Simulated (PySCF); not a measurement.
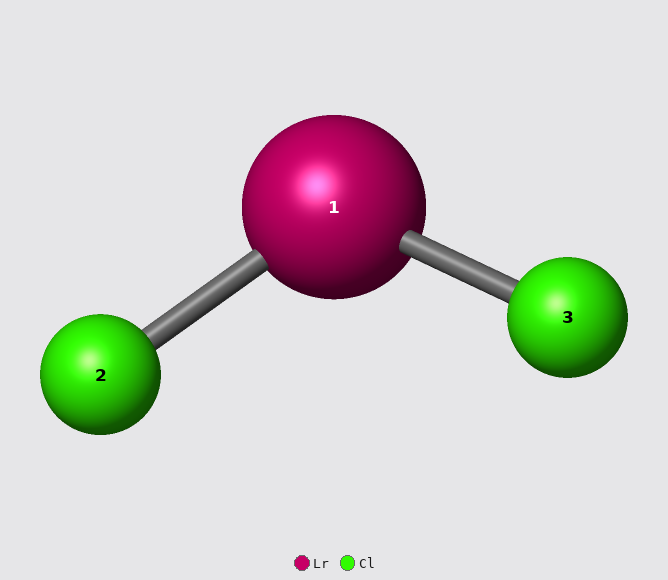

Numbered structure. The species has charge +1 and is a spin singlet. The computed structure is the end point of a B3LYP/RSC97/def2-SVP with core potentials optimisation.

Q: What is the geometry at Lr1?

A: Lr1 has 2 neighbours (Cl2 at 2.36, Cl3 at 2.36 Å); the arrangement is bent.

The search tried a few shapes and spins; others may lie lower.

The run behind this (3 atoms in its input) took 36 s on 4 threads (processor not recorded).
